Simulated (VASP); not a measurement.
**How uniaxial stress along [111] changes CdS (F-43m)**

Strain engineering needs slopes: what does uniaxial stress along [111] do to the lattice and the band edges of CdS?

Method: LDA; plane waves and PAW (Cd, S); cell typed or built by script, in the first sound run; inputs show where later runs differ, in VASP 6.6.1.

### 1. The starting structure

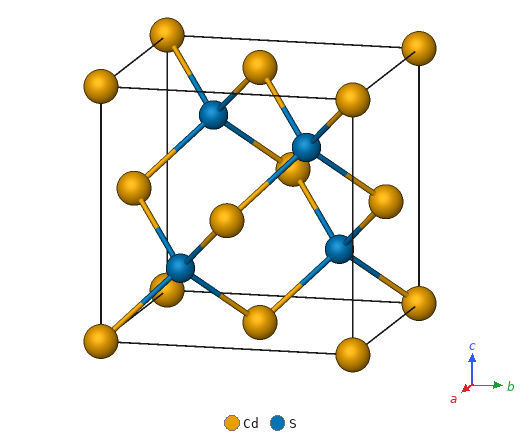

The cell as given, slightly off an axis (cadmium orange, sulfur blue). This picture shows the conventional cell, with its axes. Bonds to atoms that aren't drawn are left out. Some periodic images of atoms are drawn too.

Structure file:

```
Cd S
1.0
     0.00000    2.91000    2.91000
     2.91000    0.00000    2.91000
     2.91000    2.91000    0.00000
Cd S
1 1
Direct
  0.00000 0.00000 0.00000
  0.25000 0.25000 0.25000
```

### 2. Relax the crystal, LDA

The series starts from the cell that this level prefers, so that zero strain is near zero stress.

This step took 2 runs in a row; the last is shown.

Level: LDA; plane waves and PAW (Cd, S); cell typed or built by script.

INCAR

```
SYSTEM = CdS
PREC = Accurate
ENCUT = 450
EDIFF = 1E-07
NELM = 120
ISMEAR = 0
SIGMA = 0.02
LREAL = .FALSE.
ALGO = Normal
GGA = CA
NBANDS = 15
LASPH = .TRUE.
LORBIT = 11
LWAVE = .FALSE.
LCHARG = .FALSE.
KPAR = 12
IBRION = 2
NSW = 40
ISIF = 3
EDIFFG = -0.005
POTIM = 0.4
```

POSCAR

```
CdS
1.0
    0.0000000000      2.8843989595      2.8843989595
    2.8843989595      0.0000000000      2.8843989595
    2.8843989595      2.8843989595      0.0000000000
Cd S
1 1
Direct
    0.0000000000      0.0000000000      0.0000000000
    0.2500000000      0.2500000000      0.2500000000
```

KPOINTS

```
Automatic mesh
0
Gamma
9 9 9
0 0 0
```

PAW data sets: Cd and S (LDA family, release 64).

The run is started by

```bash
mpirun -np 12 vasp_std
```

Output:

```text
[banner, memory and clock lines left out]
running   12 mpi-ranks, on    1 nodes
[...]
|                                                                             |
|           W    W    AA    RRRRR   N    N  II  N    N   GGGG   !!!           |
|           W    W   A  A   R    R  NN   N  II  NN   N  G    G  !!!           |
|           W    W  A    A  R    R  N N  N  II  N N  N  G       !!!           |
|           W WW W  AAAAAA  RRRRR   N  N N  II  N  N N  G  GGG   !            |
|           WW  WW  A    A  R   R   N   NN  II  N   NN  G    G                |
|           W    W  A    A  R    R  N    N  II  N    N   GGGG   !!!           |
|                                                                             |
|     For optimal performance we recommend to set                             |
|       NCORE = 2 up to number-of-cores-per-socket                            |
|     NCORE specifies how many cores store one orbital (NPAR=cpu/NCORE).      |
|     This setting can greatly improve the performance of VASP for DFT.       |
[...]
DAV:   4    -0.792118473961E+01   -0.23619E-01   -0.23617E-01  1323   0.402E+00
[...]
DAV:  12    -0.740676476971E+01    0.46261E-05   -0.18499E-05  1581   0.599E-02    0.643E-03
DAV:  13    -0.740676485038E+01   -0.80672E-07   -0.12593E-06  1197   0.930E-03    0.172E-03
DAV:  14    -0.740676485268E+01   -0.23001E-08   -0.26683E-08   728   0.146E-03
   1 F= -.74067649E+01 E0= -.74067649E+01  d E =-.740676E+01
[...]
N       E                     dE             d eps       ncg     rms          rms(c)
DAV:   1    -0.740683315263E+01   -0.68302E-04   -0.12254E-03  1120   0.453E-01    0.612E-02
DAV:   2    -0.740677354751E+01    0.59605E-04   -0.13797E-04  1246   0.186E-01    0.227E-02
DAV:   3    -0.740676808817E+01    0.54593E-05   -0.13229E-05  1323   0.417E-02    0.188E-02
DAV:   4    -0.740676744247E+01    0.64570E-06   -0.89516E-07  1127   0.937E-03    0.372E-03
DAV:   5    -0.740676738962E+01    0.52852E-07   -0.10868E-07   631   0.588E-03
   2 F= -.74067674E+01 E0= -.74067674E+01  d E =-.253694E-05
 trial-energy change:   -0.000003  1 .order   -0.000002   -0.000007    0.000002
 step:   0.7588(harm=  0.7588)  dis= 0.00000  next Energy=    -7.406767 (dE=-0.247E-05)
 reached required accuracy - stopping structural energy minimisation
```

It took 7.8 s on 12 MPI ranks of Intel Xeon Platinum 8488C (Sapphire Rapids), shared host; peak memory 1.9 GiB; 52 s of CPU time.

The logs omit lines about the potential files and the build; timing stands in the text.

Parts of OUTCAR (step 2):

```text
  Total        0.0033728      0.0033728      0.0033728      0.0000000     -0.0000000      0.0000000
  in kB        0.1126618      0.1126618      0.1126618      0.0000000     -0.0000000      0.0000000
  external PRESSURE =       0.1126618 kB  Pullay stress =       0.0000000 kB

 POSITION                                       TOTAL-FORCE (eV/Angst)
 -----------------------------------------------------------------------------------
      0.00000      0.00000      0.00000        -0.000000     -0.000000     -0.000000
      1.44190      1.44190      1.44190         0.000000      0.000000      0.000000
 -----------------------------------------------------------------------------------
    total drift:                                0.000000      0.000000      0.000000

  FREE ENERGIE OF THE ION-ELECTRON SYSTEM (eV)
  ---------------------------------------------------
  free  energy   TOTEN  =        -7.4067673896 eV

  energy  without entropy=       -7.4067673896  energy(sigma->0) =       -7.40676739

 reached required accuracy - stopping structural energy minimisation

[... 3 further parts left out ...]
[key lines of the parts left out:]
E-fermi :   1.5849
```

This run gave:

| Property | Result |
| --- | --- |
| energy(sigma→0) of the program | -7.4068 eV |
| stress, compression positive | 0.01 along [111], 0.01 across it (mean), GPa |
| volume | 47.966 Å³ |
| ionic steps | 2 |

### 3. Strain across the axis, LDA

One member in full: the axis is strained by 1.5 %, and the two directions across it are strained alike until their mean stress is under 0.012 GPa or five steps are spent.

This step took 3 runs, each at a new trial strain with the atoms of the one before; the last is shown.

Level: LDA; plane waves and PAW (Cd, S); cell typed or built by script.

INCAR: that of step 2 with these lines changed.

```diff
@@ -15,7 +15,7 @@
 LCHARG = .FALSE.
-KPAR = 12
-IBRION = 2
-NSW = 40
-ISIF = 3
-EDIFFG = -0.005
-POTIM = 0.4
+KPAR = 3
+IBRION = 1
+NSW = 25
+ISIF = 2
+EDIFFG = -0.004
+POTIM = 0.3
```

POSCAR

```
CdS
1.0
    0.0380069230      2.9080620350      2.9080620350
    2.9080620350      0.0380069230      2.9080620350
    2.9080620350      2.9080620350      0.0380069230
Cd S
1 1
Direct
    0.0016530649      0.0016530649      0.0016530649
    0.2483469351      0.2483469351      0.2483469351
```

KPOINTS is that of step 2.

The run is started by

```bash
mpirun -np 3 vasp_std
```

Output:

```text
[banner, memory and clock lines left out]
running    3 mpi-ranks, on    1 nodes
[...]
LDA part: xc-table for (Slater(with rela. corr.)+CA(PZ))
 , standard interpolation
 POSCAR, INCAR and KPOINTS ok, starting setup
[...]
entering main loop
       N       E                     dE             d eps       ncg     rms          rms(c)
DAV:   1     0.102187914368E+03    0.10219E+03   -0.85329E+03  2630   0.981E+02
DAV:   2    -0.385577315128E+01   -0.10604E+03   -0.10052E+03  3033   0.257E+02
DAV:   3    -0.789425576854E+01   -0.40385E+01   -0.40282E+01  3229   0.530E+01
DAV:   4    -0.791957817448E+01   -0.25322E-01   -0.25319E-01  3180   0.410E+00
[...]
DAV:  12    -0.740453153015E+01    0.48119E-05   -0.18503E-05  3899   0.598E-02    0.641E-03
DAV:  13    -0.740453162601E+01   -0.95867E-07   -0.12697E-06  2921   0.910E-03    0.171E-03
DAV:  14    -0.740453162765E+01   -0.16405E-08   -0.23165E-08  2003   0.138E-03
   1 F= -.74045316E+01 E0= -.74045316E+01  d E =-.740453E+01
 BRION: g(F)=  0.271E-04 g(S)=  0.000E+00
[...]
N       E                     dE             d eps       ncg     rms          rms(c)
DAV:   1    -0.740455024367E+01   -0.18618E-04   -0.43218E-03  2550   0.449E-01    0.149E-02
DAV:   2    -0.740455422191E+01   -0.39782E-05   -0.45004E-05  3110   0.496E-02    0.543E-03
DAV:   3    -0.740455414095E+01    0.80962E-07   -0.34520E-07  3166   0.503E-03
   2 F= -.74045541E+01 E0= -.74045541E+01  d E =-.225133E-04
 BRION: g(F)=  0.124E-04 g(S)=  0.000E+00 retain N=  1 mean eig= 3.10
 eig:   3.105
[...]
N       E                     dE             d eps       ncg     rms          rms(c)
DAV:   1    -0.740455623307E+01   -0.20112E-05   -0.19141E-02  2550   0.945E-01    0.315E-02
DAV:   2    -0.740457359921E+01   -0.17366E-04   -0.19736E-04  3075   0.104E-01    0.117E-02
DAV:   3    -0.740457326659E+01    0.33262E-06   -0.15144E-06  3208   0.106E-02    0.735E-03
DAV:   4    -0.740457313976E+01    0.12683E-06   -0.65513E-07  3096   0.517E-03    0.107E-03
DAV:   5    -0.740457313794E+01    0.18201E-08   -0.11171E-07  2103   0.229E-03
   3 F= -.74045731E+01 E0= -.74045731E+01  d E =-.189970E-04
 BRION: g(F)=  0.107E-08 g(S)=  0.000E+00 retain N=  1 mean eig= 3.13
 eig:   3.134
 reached required accuracy - stopping structural energy minimisation
```

Wall time 25 s (3 MPI ranks); peak memory 0.49 GiB; 63 s of CPU time.

OUTCAR, selected parts (step 3):

```text
  Total       -0.1123717     -0.1123717     -0.1123717     -0.1115005     -0.1115005     -0.1115005
  in kB       -3.7335725     -3.7335725     -3.7335725     -3.7046268     -3.7046268     -3.7046268
  external PRESSURE =      -3.7335725 kB  Pullay stress =       0.0000000 kB

 POSITION                                       TOTAL-FORCE (eV/Angst)
 -----------------------------------------------------------------------------------
      0.00856      0.00856      0.00856        -0.000079     -0.000079     -0.000079
      1.45498      1.45498      1.45498         0.000079      0.000079      0.000079
 -----------------------------------------------------------------------------------
    total drift:                                0.000130      0.000130      0.000130

  FREE ENERGIE OF THE ION-ELECTRON SYSTEM (eV)
  ---------------------------------------------------
  free  energy   TOTEN  =        -7.4045731379 eV

  energy  without entropy=       -7.4045731379  energy(sigma->0) =       -7.40457314

[... 1 part as in an earlier step ...]

[... 3 further parts left out ...]
[key lines of the parts left out:]
E-fermi :   1.5586
```

Read from the output:

- energy(sigma→0) of the program: -7.4046 eV
- stress, compression positive: -1.11 along [111], 0.00 across it (mean), GPa
- ionic steps: 3

### 4. Band edges, TB-mBJ with spin-orbit coupling

Short lines in KPOINTS_OPT sample the zone centre along and across the axis, for masses, and the other valleys.

Level: TB-mBJ, spin-orbit coupling; plane waves and PAW (Cd, S); cell typed or built by script.

INCAR

```
SYSTEM = CdS
PREC = Accurate
ENCUT = 450
EDIFF = 1E-06
NELM = 150
ISMEAR = 0
SIGMA = 0.02
LREAL = .FALSE.
ALGO = Normal
METAGGA = MBJ
LASPH = .TRUE.
LNONCOLLINEAR = .TRUE.
MAGMOM = 0 0 0 0 0 0
NBANDS = 28
GGA_COMPAT = .FALSE.
LSORBIT = .TRUE.
LWAVE = .FALSE.
LCHARG = .FALSE.
KPAR = 3
```

POSCAR

```
CdS
1.0
    0.0380069230      2.9080620350      2.9080620350
    2.9080620350      0.0380069230      2.9080620350
    2.9080620350      2.9080620350      0.0380069230
Cd S
1 1
Direct
    0.0014614190      0.0014614190      0.0014614190
    0.2485385810      0.2485385810      0.2485385810
```

KPOINTS

```
Automatic mesh
0
Gamma
7 7 7
0 0 0
```

KPOINTS_OPT

```
Line mode
6
Line-mode
Reciprocal
  0.00000000   0.00000000   0.00000000
  0.02689626   0.02689626   0.02689626

  0.00000000   0.00000000   0.00000000
 -0.01614973   0.01614973   0.00000000

  0.31000000   0.31000000   0.00000000
  0.50000000   0.50000000   0.00000000

  0.00000000   0.31000000   0.31000000
  0.00000000   0.50000000   0.50000000

  0.45000000   0.45000000   0.45000000
  0.50000000   0.50000000   0.50000000

  0.45000000   0.00000000   0.00000000
  0.50000000   0.00000000   0.00000000

  0.42500000   0.42500000   0.00000000
  0.42530245   0.44814162   0.02314162

  0.50000000   0.50000000   0.50000000
  0.48385027   0.51614973   0.50000000
```

The run is started by

```bash
mpirun -np 3 vasp_ncl
```

Output:

```text
[banner, memory and clock lines left out]
running    3 mpi-ranks, on    1 nodes
[...]
|                                                                             |
|               ----> ADVICE to this user running VASP <----                  |
|                                                                             |
|     You enforced a specific xc type in the INCAR file but a different       |
|     [... a line on the potential file left out ...]
|     I HOPE YOU KNOW WHAT YOU ARE DOING!                                     |
|                                                                             |

 LDA part: xc-table for (None), standard interpolation
 POSCAR, INCAR and KPOINTS ok, starting setup
[...]
entering main loop
       N       E                     dE             d eps       ncg     rms          rms(c)
DAV:   1     0.481608686714E+02    0.48161E+02   -0.81756E+03  4784   0.106E+03
DAV:   2    -0.703258474974E+02   -0.11849E+03   -0.11379E+03  5156   0.294E+02
DAV:   3    -0.762566842716E+02   -0.59308E+01   -0.58911E+01  5520   0.672E+01
DAV:   4    -0.763043568511E+02   -0.47673E-01   -0.47649E-01  5168   0.584E+00
[...]
DAV:  42    -0.740393368591E+02   -0.39879E-05   -0.30475E-11  2484   0.559E-05    0.442E-05
DAV:  43    -0.740393344099E+02    0.24493E-05   -0.10065E-11  2480   0.336E-05    0.151E-05
DAV:  44    -0.740393351677E+02   -0.75779E-06   -0.21812E-12  2484   0.109E-05
   1 F= -.74039335E+02 E0= -.74039335E+02  d E =-.873145E-13  mag=    -0.0000     0.0000     0.0000
 Start KPOINTS_OPT (optional k-point list driver)
k-point batch [1-48\48]
       N       E                     dE             ncg
DAV:   1     0.271366107440E+04   -0.14911E+05     2744
DAV:   2    -0.301667610723E+04   -0.57303E+04     3000
DAV:   3    -0.328053798186E+04   -0.26386E+03     3200
DAV:   4    -0.328231745418E+04   -0.17795E+01     3140
DAV:   5    -0.328233749215E+04   -0.20038E-01     3264
DAV:   6    -0.328233790878E+04   -0.41663E-03     3252
DAV:   7    -0.328233792162E+04   -0.12834E-04     3204
DAV:   8    -0.328233792212E+04   -0.50535E-06     2240
```

The job ended after 4.7 min (3 MPI ranks; peak memory 1.3 GiB; 14 min of CPU time).

From OUTCAR (step 4):

```text
  LATTYP: Found a trigonal (rhomboedric) cell.
 ALAT       =     4.1127963875
 COS(alpha) =     0.5130256867

 Subroutine GETGRP returns: Found  6 space group operations
 (whereof  6 operations were pure point group operations)

The static configuration has the point symmetry C_3v.

 Found     84 irreducible k-points:

   k-points           NKPTS =     84   k-points in BZ     NKDIM =     84   number of bands    NBANDS=     28

   dimension x,y,z NGX =    28 NGY =   28 NGZ =   28
   dimension x,y,z NGXF=    56 NGYF=   56 NGZF=   56

   ENCUT  =  450.0 eV  33.07 Ry    5.75 a.u.   7.11  7.11  7.11*2*pi/ulx,y,z

   NELECT =      18.0000    total number of electrons

 E-fermi :   1.9796

 k-point     1 :       0.0000    0.0000    0.0000
  band No.  band energies     occupation
    ...
     14       1.8026      1.00000
     15       1.8732      1.00000
     16       1.8732      1.00000
     17       1.8907      1.00000
     18       1.8907      1.00000
     19       4.5352      0.00000
     20       4.5352      0.00000
     21       9.2090      0.00000
     22       9.2090      0.00000
     23       9.5950      0.00000
    ...

 k-point     2 :       0.1429    0.0000    0.0000
  band No.  band energies     occupation
    ...
     14       0.9124      1.00000
     15       1.6608      1.00000
     16       1.6703      1.00000
     17       1.7322      1.00000
     18       1.7496      1.00000
     19       5.3012      0.00000
     20       5.3036      0.00000
     21       9.1998      0.00000
     22       9.2186      0.00000
     23       9.6227      0.00000
    ...

  Total      -37.4050396    -37.4050396    -37.4050396     -0.1220746     -0.1220746     -0.1220746
  in kB    -1242.7901215  -1242.7901215  -1242.7901215     -4.0559528     -4.0559528     -4.0559528
  external PRESSURE =   -1242.7901215 kB  Pullay stress =       0.0000000 kB

 POSITION                                       TOTAL-FORCE (eV/Angst)
 -----------------------------------------------------------------------------------
      0.00856      0.00856      0.00856        -0.047556     -0.047556     -0.047556
      1.45498      1.45498      1.45498         0.047556      0.047556      0.047556
 -----------------------------------------------------------------------------------
    total drift:                               -0.094143     -0.094143     -0.094143

  FREE ENERGIE OF THE ION-ELECTRON SYSTEM (eV)
  ---------------------------------------------------
  free  energy   TOTEN  =       -74.0393351677 eV

  energy  without entropy=      -74.0393351677  energy(sigma->0) =      -74.03933517

 Spin-Orbit-Coupling matrix elements
 Ion:    1  E_soc:     -0.0530101
 Ion:    2  E_soc:     -0.0023296

[... 1 part as in an earlier step ...]

[... 7 further parts left out ...]
```

### 5. Band edges, r2SCAN with spin-orbit coupling

Short lines in KPOINTS_OPT sample the zone centre along and across the axis, for masses, and the other valleys.

Level: r2SCAN, spin-orbit coupling; plane waves and PAW (Cd, S); cell typed or built by script.

INCAR: that of step 4 with these lines changed.

```diff
@@ -4,3 +4,3 @@
 EDIFF = 1E-06
-NELM = 150
+NELM = 100
 ISMEAR = 0
@@ -9,3 +9,3 @@
 ALGO = Normal
-METAGGA = MBJ
+METAGGA = R2SCAN
 LASPH = .TRUE.
```

POSCAR is that of step 4.

KPOINTS is that of step 4.

KPOINTS_OPT is that of step 4.

The run is started by

```bash
mpirun -np 3 vasp_ncl
```

Output:

```text
[banner, memory and clock lines left out]
running    3 mpi-ranks, on    1 nodes
[...]
[... a notice as in an earlier step ...]

 LDA part: xc-table for (None), standard interpolation
 POSCAR, INCAR and KPOINTS ok, starting setup
[...]
entering main loop
       N       E                     dE             d eps       ncg     rms          rms(c)
DAV:   1    -0.280610133357E+03   -0.28061E+03   -0.83443E+03  4784   0.108E+03
DAV:   2    -0.401361816139E+03   -0.12075E+03   -0.11583E+03  5144   0.298E+02
DAV:   3    -0.407654099787E+03   -0.62923E+01   -0.62511E+01  5536   0.703E+01
DAV:   4    -0.407711248003E+03   -0.57148E-01   -0.57116E-01  5252   0.644E+00
[...]
DAV:  12    -0.402615407581E+03    0.30063E-04   -0.21981E-04  5072   0.218E-01    0.388E-02
DAV:  13    -0.402615410510E+03   -0.29297E-05   -0.18951E-05  5072   0.458E-02    0.123E-02
DAV:  14    -0.402615409523E+03    0.98719E-06   -0.17270E-06  5032   0.155E-02
   1 F= -.40261541E+03 E0= -.40261541E+03  d E =-.279587E-13  mag=    -0.0000     0.0000     0.0000
 Start KPOINTS_OPT (optional k-point list driver)
k-point batch [1-48\48]
       N       E                     dE             ncg
DAV:   1     0.208951411473E+04   -0.15535E+05     2728
DAV:   2    -0.374579408701E+04   -0.58353E+04     2984
DAV:   3    -0.403225629800E+04   -0.28646E+03     3212
DAV:   4    -0.403462418289E+04   -0.23679E+01     3052
DAV:   5    -0.403466085200E+04   -0.36669E-01     3192
DAV:   6    -0.403466171569E+04   -0.86369E-03     3200
DAV:   7    -0.403466174196E+04   -0.26264E-04     3256
DAV:   8    -0.403466174282E+04   -0.86399E-06     2296
```

It took 4.5 min on 3 MPI ranks; peak memory 1.2 GiB; 13 min of CPU time.

From OUTCAR (step 5):

```text
  Total        1.0493183      1.0493183      1.0493183     -0.1076273     -0.1076273     -0.1076273
  in kB       34.8638166     34.8638166     34.8638166     -3.5759380     -3.5759380     -3.5759380
  external PRESSURE =      34.8638166 kB  Pullay stress =       0.0000000 kB

 POSITION                                       TOTAL-FORCE (eV/Angst)
 -----------------------------------------------------------------------------------
      0.00856      0.00856      0.00856         0.010398      0.010398      0.010398
      1.45498      1.45498      1.45498        -0.010398     -0.010398     -0.010398
 -----------------------------------------------------------------------------------
    total drift:                                0.000201      0.000201      0.000201

  FREE ENERGIE OF THE ION-ELECTRON SYSTEM (eV)
  ---------------------------------------------------
  free  energy   TOTEN  =      -402.6154095232 eV

  energy  without entropy=     -402.6154095232  energy(sigma->0) =     -402.61540952

[... 2 parts as in an earlier step ...]

[... 1 further part left out ...]
[key lines of the parts left out:]
E-fermi :   1.5098
```

Numbers from this step:

* energy(sigma→0) of the program: -402.6154 eV
* stress, compression positive: 2.77 along [111], 3.84 across it (mean), GPa

The run ends at a pressure of 3.49 GPa, with forces up to 0.018 eV/Å.

(Part 1 of 2 ends here.)

[Lines on the potential files, build, host, timing and source positions are cut from VASP's logs without a mark.]

[Logs are printed without paths, hosts, clocks, repeated set-up lines and the standing remarks that a program may print on its own settings, such as how far it seeks lower states.]

[Hosts, paths, dates, database ids (printed as entryN), source tags and the programs' standing remarks are cut or masked in the printed files.]

[In band tables of VASP the shares of atoms and orbitals are scaled to a sum of 1 inside the atoms' spheres.]
